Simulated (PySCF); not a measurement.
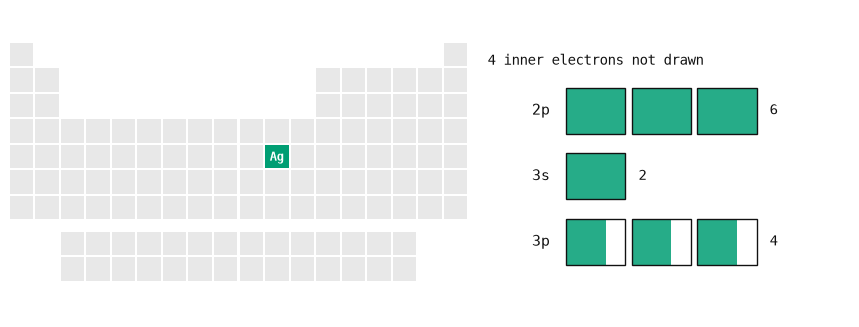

**Figure 1.** Left, the place of silver in the periodic table; right, the outer shells of the nominal configuration: a box for each of the 2l + 1 orbitals, shaded by the share of the shell that is filled, with the electron count at the right.

**Atomic calculation, with input and output: Ag³¹⁺**

- system: Ag³¹⁺, configuration 1s2 2s2 2p6 3s2 3p4, multiplicity 3.
- method: unrestricted LDA, even-tempered 18s12p5d4f, spin-free X2C-1e, Gaussian nucleus (PySCF)

**The input**
```python
from pyscf import gto, scf, dft, mp, cc
mol = gto.M(atom="Ag 0 0 0", charge=31, spin=2, symmetry="D2h",
            basis=gto.etbs([(0, 18, 4.1, 2.5), (1, 12, 5.4, 2.5), (2, 5, 26, 2.7), (3, 4, 38, 2.7)]),
            nucmod="G")
mf = dft.UKS(mol, xc="LDA,VWN").sfx2c1e()
mf.irrep_nelec = {'Ag': (3, 3), 'B1u': (2, 1), 'B2u': (2, 2), 'B3u': (2, 1)}
mf.kernel()
```

The script is an equivalent of what the driver set up; the driver started from orbitals of its own, so the log can be shorter than this script's would be, and it computed the properties (radii, ⟨L²⟩, response) afterwards. It held the occupations shell by shell, which the script's counts by irreducible representation don't always enforce.

Hardware: 1 CPU thread, shared host.

**Output (extracts)**
```
damping factor = 0
level_shift factor = 0
DIIS = <class 'pyscf.scf.diis.CDIIS'>
diis_start_cycle = 1
diis_space = 10
diis_damp = 0
SCF conv_tol = 1e-09
SCF conv_tol_grad = None
number electrons alpha = 9  beta = 7
XC functionals = LDA,VWN
    P. A. M. Dirac.,  Math. Proc. Cambridge Philos. Soc. 26, 376 (1930)
    F. Bloch.,  Z. Phys. 57, 545 (1929)
    S. H. Vosko, L. Wilk, and M. Nusair.,  Can. J. Phys. 58, 1200 (1980)
cycle= 1 E= -4589.27809704399  delta_E= -0.0217  |g|= 0.061  |ddm|= 0.0515
cycle= 2 E= -4589.27811212074  delta_E= -1.51e-05  |g|= 0.00486  |ddm|= 0.00155
cycle= 3 E= -4589.27811223812  delta_E= -1.17e-07  |g|= 0.000162  |ddm|= 0.000131
cycle= 4 E= -4589.27811223832  delta_E= -1.97e-10  |g|= 3.54e-06  |ddm|= 6.68e-06
converged SCF energy = -4589.27811223832  <S^2> = 2.0001483  2S+1 = 3.0000988
```

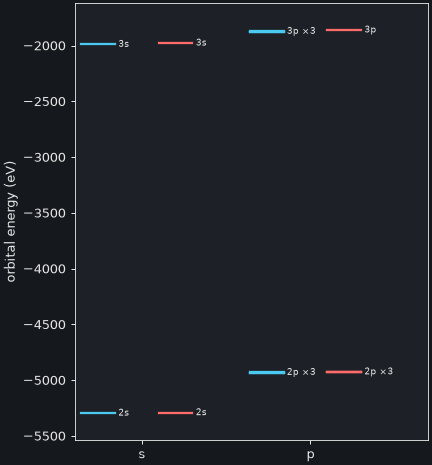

**Figure 2.** Orbital energies of the mean field, from the top down to −5297 eV, by angular momentum, α spin at the left of each column and β at the right; ×n counts the orbitals under one label. Empty levels that the record names by l alone aren't drawn. The highest filled orbital is 3p β at −1862 eV, the lowest empty one p β at −1863 eV.

**Summary**

- outcome: converged
- total energy: −4589.2781 hartree
- ⟨S²⟩: 2.000
- ⟨L²⟩: 2.00
- SCF iterations: 4

**Notes**

The driver held the occupations shell by shell, and empty p levels lie below the filled 3p.
